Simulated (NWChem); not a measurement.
# Run report: SiH4O, property calculation (part 1 of 4)

SiH4O (Si(OH)H3), computed with Slater/pc-1, RKS (NWChem 7.3.0).

The geometry comes from this level: GFN2-xTB.

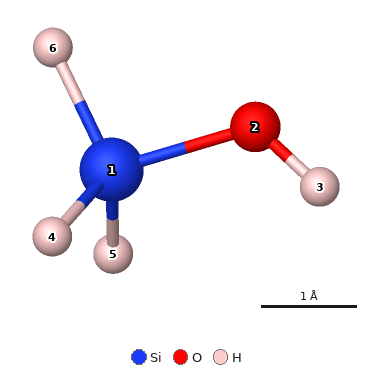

*The input geometry (ball-and-stick view, seen at a tilt; atoms are numbered from 1 in the order of the input).*

Bond lengths as drawn: H–O 0.95 Å, H–Si 1.45 to 1.46 Å and O–Si 1.63 Å.

Input:
```
start h4osi
title "H4OSi properties"
memory 2200 mb

geometry units bohr noautoz
   Si -0.11327018 -0.21726181 -0.77083818
   O  -0.11251429 -0.17368473  2.30004236
   H   0.61854516  1.17340654  3.24515108
   H   2.48149386 -0.21310442 -1.73259540
   H  -1.43690995  2.00004834 -1.76347352
   H  -1.43732569 -2.56940392 -1.27826744
end

basis "ao basis" spherical
   * library pc-1
end

dft
   xc slater
   grid medium
   convergence energy 1e-07
   vectors input hcore
end

property
   dipole
   octupole
   mulliken
end

task dft property
```

Hardware: 1 thread of AMD EPYC (Zen 3), 192 GiB of memory available, shared host.

Launched with:
```bash
nwchem h4osi.nw > h4osi.out
```

Output:
```
Northwest Computational Chemistry Package (NWChem) 7.3.0
             --------------------------------------------------------

           Job information
           ---------------

    nwchem branch   = 7.3.0
    use scalapack   = T
    input           = h4osi.nw
    prefix          = h4osi.
    data base       = ./h4osi.db
    status          = startup
    nproc           =        1

           Memory information
           ------------------

    heap     =     72089598 doubles =      550.0 Mbytes
    stack    =     72089595 doubles =      550.0 Mbytes
    global   =    144179200 doubles =     1100.0 Mbytes (distinct from heap & stack)
    total    =    288358393 doubles =     2200.0 Mbytes
    verify   = yes
    hardfail = no

           Directory information
           ---------------------

  0 permanent = .
  0 scratch   = .

                                NWChem Input Module
                                -------------------

                                 H4OSi properties
                                 ----------------
 C1  symmetry detected

                             Geometry "geometry" -> ""
                             -------------------------

 Output coordinates in a.u. (scale by  1.000000000 to convert to a.u.)

  No.       Tag          Charge          X              Y              Z
 ---- ---------------- ---------- -------------- -------------- --------------
    1 Si                  14.0000    -0.01868792    -1.00673646    -0.00008589
    2 O                    8.0000    -0.12733633     2.06253086     0.00057982
    3 H                    1.0000     1.35826542     3.08003153    -0.00304037
    4 H                    1.0000     1.28298352    -1.92271449     2.26363458
    5 H                    1.0000     1.32945382    -1.92053075    -2.23644573
    6 H                    1.0000    -2.69038125    -1.64272274    -0.02758452

      Atomic Mass
      -----------

      Si                27.976930
      O                 15.994910
      H                  1.007825

 Effective nuclear repulsion energy (a.u.)      65.6694778026

            Nuclear Dipole moment (a.u.)
            ----------------------------
        X                 Y               Z
 ---------------- ---------------- ----------------
     0.0000000000     0.0000000000     0.0000000000

            XYZ format geometry
            -------------------
     6
 geometry
 Si                   -0.00988922    -0.53274203    -0.00004545
 O                    -0.06738349     1.09144441     0.00030683
 H                     0.71876316     1.62988261    -0.00160890
 H                     0.67892569    -1.01745677     1.19786392
 H                     0.70351671    -1.01630118    -1.18347620
 H                    -1.42368855    -0.86929150    -0.01459710

 ==============================================================================
                                internuclear distances
 ------------------------------------------------------------------------------
       center one      |      center two      | atomic units |       a.u.
 ------------------------------------------------------------------------------
    2 O                |   1 Si               |     3.07119  |     3.07119
    3 H                |   2 O                |     1.80065  |     1.80065
    4 H                |   1 Si               |     2.76727  |     2.76727
    5 H                |   1 Si               |     2.76655  |     2.76655
    6 H                |   1 Si               |     2.74649  |     2.74649
 ------------------------------------------------------------------------------
                         number of included internuclear distances:          5
 ==============================================================================

 ==============================================================================
                                 internuclear angles
 ------------------------------------------------------------------------------
        center 1       |       center 2       |       center 3       |  degrees
 ------------------------------------------------------------------------------
    2 O                |   1 Si               |   4 H                |   110.32
    2 O                |   1 Si               |   5 H                |   110.33
    2 O                |   1 Si               |   6 H                |   101.36
    4 H                |   1 Si               |   5 H                |   108.83
    4 H                |   1 Si               |   6 H                |   112.90
    5 H                |   1 Si               |   6 H                |   112.92
    1 Si               |   2 O                |   3 H                |   122.38
 ------------------------------------------------------------------------------
                            number of included internuclear angles:          7
 ==============================================================================

 Summary of "ao basis" -> "" (spherical)
 ------------------------------------------------------------------------------
       Tag                 Description            Shells   Functions and Types
 ---------------- ------------------------------  ------  ---------------------
 *                            pc-1                    on all atoms

                              NWChem Property Module
                              ----------------------

                                 H4OSi properties

  itol2e modified to match energy
  convergence criterion.

                                 NWChem DFT Module
                                 -----------------

                                 H4OSi properties

 **** WARNING Zero Coefficient **** on atom "              Si"
 angular momentum value: 0  standard basis set name: "pc-1"
 input line that generated warning:
   257:       0.412630E+05           0.609480E-03           0.000000E+00           0.000000E+00

 **** WARNING Zero Coefficient **** on atom "              Si"
 angular momentum value: 0  standard basis set name: "pc-1"
 input line that generated warning:
   257:       0.412630E+05           0.609480E-03           0.000000E+00           0.000000E+00

 **** WARNING Zero Coefficient **** on atom "              Si"
 angular momentum value: 0  standard basis set name: "pc-1"
 input line that generated warning:
   258:       0.618960E+04           0.470400E-02          -0.224590E-04           0.000000E+00

 **** WARNING Zero Coefficient **** on atom "              Si"
 angular momentum value: 0  standard basis set name: "pc-1"
 input line that generated warning:
   265:       0.149330E+01           0.000000E+00           0.638240E+00          -0.213820E+00

 **** WARNING Zero Coefficient **** on atom "              Si"
 angular momentum value: 0  standard basis set name: "pc-1"
 input line that generated warning:
   266:       0.271740E+00           0.000000E+00           0.000000E+00           0.612630E+00

 **** WARNING Zero Coefficient **** on atom "              Si"
 angular momentum value: 0  standard basis set name: "pc-1"
 input line that generated warning:
   266:       0.271740E+00           0.000000E+00           0.000000E+00           0.612630E+00

 **** WARNING Zero Coefficient **** on atom "              Si"
 angular momentum value: 1  standard basis set name: "pc-1"
 input line that generated warning:
   270:       0.310730E+03           0.411980E-02           0.000000E+00

 **** WARNING Zero Coefficient **** on atom "              Si"
 angular momentum value: 1  standard basis set name: "pc-1"
 input line that generated warning:
   276:       0.292810E+00           0.000000E+00           0.535710E+00

 **** WARNING Zero Coefficient **** on atom "               O"
 angular momentum value: 0  standard basis set name: "pc-1"
 input line that generated warning:
   125:       0.230670E+04           0.539400E-02           0.000000E+00

 **** WARNING Zero Coefficient **** on atom "               O"
 angular momentum value: 0  standard basis set name: "pc-1"
 input line that generated warning:
   130:       0.106690E+01           0.000000E+00           0.533200E+00

                      Basis "ao basis" -> "ao basis" (spherical)
                      -----
  [basis functions not shown]

 Summary of "ao basis" -> "ao basis" (spherical)
 ------------------------------------------------------------------------------
       Tag                 Description            Shells   Functions and Types
 ---------------- ------------------------------  ------  ---------------------
 Si                           pc-1                   8       18   4s3p1d
 O                            pc-1                   6       14   3s2p1d
 H                            pc-1                   3        5   2s1p

 Summary of "ao basis" -> "ao basis" (spherical)
 ------------------------------------------------------------------------------
       Tag                 Description            Shells   Functions and Types
 ---------------- ------------------------------  ------  ---------------------
 Si                           pc-1                   8       18   4s3p1d
 O                            pc-1                   6       14   3s2p1d
 H                            pc-1                   3        5   2s1p

  Caching 1-el integrals
  itol2e modified to match energy
  convergence criterion.

            General Information
            -------------------
          SCF calculation type: DFT
          Wavefunction type:  closed shell.
          No. of atoms     :     6
          No. of electrons :    26
           Alpha electrons :    13
            Beta electrons :    13
          Charge           :     0
          Spin multiplicity:     1
          Use of symmetry is: off; symmetry adaption is: off
          Maximum number of iterations:  50
          AO basis - number of functions:    52
                     number of shells:    26
          Convergence on energy requested:  1.00D-07
          Convergence on density requested:  1.00D-05
          Convergence on gradient requested:  5.00D-04

              XC Information
              --------------
                        Slater Exchange Functional  1.000 local

             Grid Information
             ----------------
          Grid used for XC integration:  fine
          Radial quadrature: Mura-Knowles
          Angular quadrature: Lebedev.
          Tag              B.-S. Rad. Rad. Pts. Rad. Cut. Ang. Pts.
          ---              ---------- --------- --------- ---------
          Si                  1.10      123           9.0       770
          O                   0.60       70           8.0       590
          H                   0.35       60          10.0       590
          Grid pruning is: on
          Number of quadrature shells:   433
          Spatial weights used:  Erf1

          Convergence Information
          -----------------------
          Convergence aids based upon iterative change in
          total energy or number of iterations.
          Levelshifting, if invoked, occurs when the
          HOMO/LUMO gap drops below (HL_TOL):  1.00D-02
          DIIS, if invoked, will attempt to extrapolate
          using up to (NFOCK): 10 stored Fock matrices.

                    Damping( 0%)  Levelshifting(0.5)       DIIS
                  --------------- ------------------- ---------------
          dE  on:    start            ASAP                start
          dE off:    2 iters         50 iters            50 iters

      Screening Tolerance Information
      -------------------------------
          Density screening/tol_rho:  1.00D-11
          AO Gaussian exp screening on grid/accAOfunc:  16
          CD Gaussian exp screening on grid/accCDfunc:  20
          XC Gaussian exp screening on grid/accXCfunc:  20
          Schwarz screening/accCoul:  1.00D-08

      Non-variational initial energy
      ------------------------------

 Total energy =      65.669478
 1-e energy   =       0.000000
 2-e energy   =       0.000000
 HOMO         =     -11.476585
 LUMO         =     -11.398654

   Time after variat. SCF:      0.1
   Time prior to 1st pass:      0.1

 Grid_pts file          = ./h4osi.gridpts.0
 Record size in doubles =  12289        No. of grid_pts per rec  =   3070
 Max. records in memory =    121        Max. recs in file   = *********

           Memory utilization after 1st SCF pass:
           Heap Space remaining (MW):       37.04            37044510
          Stack Space remaining (MW):       72.09            72089156

   convergence    iter        energy       DeltaE   RMS-Dens  Diis-err    time
 ---------------- ----- ----------------- --------- --------- ---------  ------
 d= 0,ls=0.0,diis     1   -349.0948032193 -4.15D+02  8.98D-01  5.62D+01     0.7
 Grid integrated density:      25.999996051958
 Requested integration accuracy:   0.10E-06
 d= 0,ls=0.0,diis     2   -345.7053305533  3.39D+00  9.05D-01  3.23D+01     1.2
 d= 0,ls=0.5,diis     3   -356.9300082632 -1.12D+01  2.94D-02  3.81D+01     1.7
 d= 0,ls=0.5,diis     4   -359.0729682865 -2.14D+00  2.14D-02  2.47D+01     2.2
 d= 0,ls=0.5,diis     5   -360.3015244268 -1.23D+00  1.96D-02  1.74D+01     2.8
 d= 0,ls=0.5,diis     6   -361.2804167318 -9.79D-01  5.11D-02  1.05D+01     3.3
 d= 0,ls=0.5,diis     7   -362.8673278659 -1.59D+00  1.65D-02  4.79D+00     3.8
 d= 0,ls=0.5,diis     8   -363.2269059980 -3.60D-01  9.38D-03  2.55D+00     4.3
 d= 0,ls=0.5,diis     9   -363.4106477143 -1.84D-01  6.94D-03  1.07D+00     4.8
 d= 0,ls=0.5,diis    10   -363.5051678296 -9.45D-02  5.48D-03  3.57D-01     5.3
  Resetting Diis
 d= 0,ls=0.5,diis    11   -363.5463234637 -4.12D-02  3.44D-03  5.49D-02     5.8
 d= 0,ls=0.5,diis    12   -363.5559600714 -9.64D-03  2.58D-03  9.23D-03     6.4
 d= 0,ls=0.5,diis    13   -363.5584074524 -2.45D-03  1.33D-03  6.79D-03     6.9
 d= 0,ls=0.5,diis    14   -363.5595792827 -1.17D-03  7.17D-04  1.13D-03     7.4
 d= 0,ls=0.5,diis    15   -363.5599381540 -3.59D-04  4.47D-04  2.61D-04     7.9
 d= 0,ls=0.5,diis    16   -363.5600697265 -1.32D-04  2.97D-04  1.29D-04     8.4
 d= 0,ls=0.5,diis    17   -363.5601285976 -5.89D-05  2.00D-04  5.92D-05     9.0
 d= 0,ls=0.5,diis    18   -363.5601549736 -2.64D-05  1.34D-04  2.49D-05     9.5
 d= 0,ls=0.5,diis    19   -363.5601666734 -1.17D-05  9.02D-05  1.07D-05    10.0
 d= 0,ls=0.5,diis    20   -363.5601718688 -5.20D-06  6.12D-05  4.90D-06    10.6
 d= 0,ls=0.5,diis    21   -363.5601742305 -2.36D-06  4.15D-05  2.25D-06    11.1
 d= 0,ls=0.5,diis    22   -363.5601753118 -1.08D-06  2.85D-05  1.04D-06    11.6
 d= 0,ls=0.5,diis    23   -363.5601758129 -5.01D-07  1.95D-05  4.86D-07    12.1
 d= 0,ls=0.5,diis    24   -363.5601760461 -2.33D-07  1.34D-05  2.28D-07    12.6
 d= 0,ls=0.5,diis    25   -363.5601761552 -1.09D-07  9.30D-06  1.07D-07    13.1
 d= 0,ls=0.5,diis    26   -363.5601762065 -5.13D-08  6.41D-06  5.03D-08    13.6

         Total DFT energy =     -363.560176230580
      One electron energy =     -637.378440027714
           Coulomb energy =      235.550778833230
    Exchange-Corr. energy =      -27.401992838702
 Nuclear repulsion energy =       65.669477802606

 Numeric. integr. density =       25.999999744696

     Total iterative time =     14.1s

                       DFT Final Molecular Orbital Analysis
                       ------------------------------------

 Vector    1  Occ=2.000000D+00  E=-6.499315D+01
              MO Center= -9.9D-03, -5.3D-01, -4.5D-05, r^2= 4.7D-03
   Bfn.  Coefficient  Atom+Function         Bfn.  Coefficient  Atom+Function
  ----- ------------  ---------------      ----- ------------  ---------------
     1      1.002064  1 Si s

 Vector    2  Occ=2.000000D+00  E=-1.852057D+01
              MO Center= -6.7D-02,  1.1D+00,  3.1D-04, r^2= 1.5D-02
   Bfn.  Coefficient  Atom+Function         Bfn.  Coefficient  Atom+Function
  ----- ------------  ---------------      ----- ------------  ---------------
    19      0.993745  2 O  s                 20      0.041570  2 O  s

 Vector    3  Occ=2.000000D+00  E=-4.954377D+00
              MO Center= -9.9D-03, -5.3D-01, -4.5D-05, r^2= 1.1D-01
   Bfn.  Coefficient  Atom+Function         Bfn.  Coefficient  Atom+Function
  ----- ------------  ---------------      ----- ------------  ---------------
     2      1.038054  1 Si s                  1     -0.264593  1 Si s
     3      0.057512  1 Si s                  4     -0.036567  1 Si s

 Vector    4  Occ=2.000000D+00  E=-3.394746D+00
              MO Center= -9.9D-03, -5.3D-01, -4.9D-05, r^2= 1.0D-01
   Bfn.  Coefficient  Atom+Function         Bfn.  Coefficient  Atom+Function
  ----- ------------  ---------------      ----- ------------  ---------------
     6      0.990766  1 Si py                 9      0.031569  1 Si py
```

Timing: the NWChem run behind this (6 atoms in its input) took 15 s of wall time on one thread of AMD EPYC 7R43 (Zen 3). The machine was shared with other jobs, which can slow a run.
